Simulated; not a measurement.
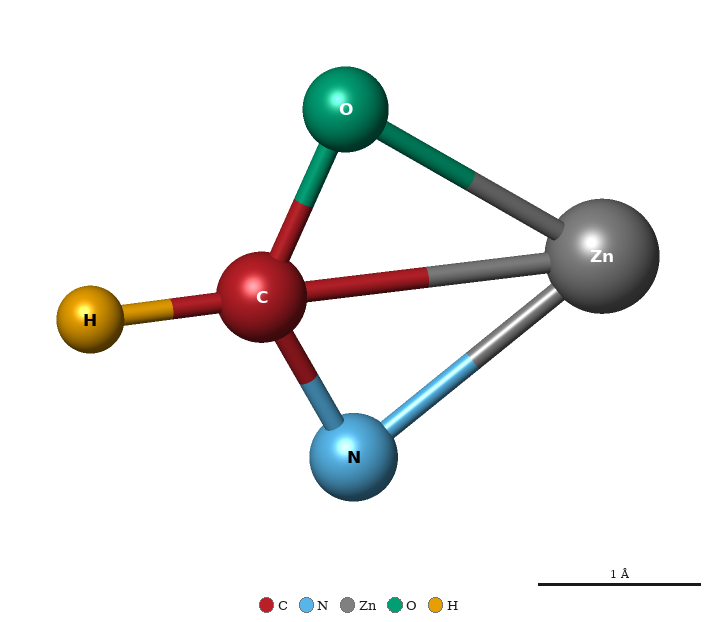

The structure as it stands in the input.

Input file:

```yaml
crystal:
  periodic: [false, false, false]
  atoms:
    - {symbol: C, position_ang: [-0.175869, 0.356084, -0.171323]}
    - {symbol: N, position_ang: [0.237322, 0.411415, 1.042729]}
    - {symbol: Zn, position_ang: [0.744123, -1.455925, 0.658918]}
    - {symbol: O, position_ang: [-0.119184, -0.657843, -0.993361]}
    - {symbol: H, position_ang: [-0.636590, 1.272668, -0.578263]}
basis:
  gaussian: {orbitals: def2-SVP}
hamiltonian: {xc: {name: r2SCAN}}
md: {timestep: 2 fs, n_steps: 50, ensemble: nve, temperature: 1000, initial_velocities: maxwell_boltzmann, seed: 685}
```

Command:

```sh
dft run in.yaml --threads 2 --pin off --events-out ev --progress --plain --max-ram 4352MiB
```

Output (its end):

```
mean field -52994.54044351 eV, -1947.5134403093 hartree, gradient 2.0e-5 eV, S^2 0.000000; 2 other end points of the search recorded, 0 dependent functions left out
the calculation of the forces begins
reference -52994.54045703 eV, -1947.5134408063 hartree; 26, 26 occupied and 52, 52 virtual orbitals, 889 factors
md step    50: t =   100.00 fs  T =   382.4 K  F+E_penalty+E_count = -52994.54044351 eV  E_kin = 0.148286 eV  conserved = -52994.39215735 eV  (51 SCF iters)
Total energy: -52994.54045703 eV, -1947.5134408063 hartree
Atom 0 at    -0.112727     0.423586    -0.246392 Å, force    -0.704052    -0.896681     1.955837 eV/Å
Atom 1 at     0.161051     0.351328     1.048682 Å, force     0.409788     1.392414    -0.853631 eV/Å
Atom 2 at     0.762601    -1.462488     0.670377 Å, force    -0.516325     0.154171    -0.196339 eV/Å
Atom 3 at    -0.187119    -0.638803    -0.982669 Å, force     0.477010     0.141626    -1.287721 eV/Å
Atom 4 at    -0.449374     1.426788    -0.679462 Å, force     0.333579    -0.791530     0.381854 eV/Å
Dipole moment:     0.433375    -0.662688     0.085458 e Å
```

The run converged.

The calculation behind this (5 atoms in its input) took 86 s (wall time) on 2 threads of AMD EPYC 7R43. The host was shared with other jobs. The program was a development build.
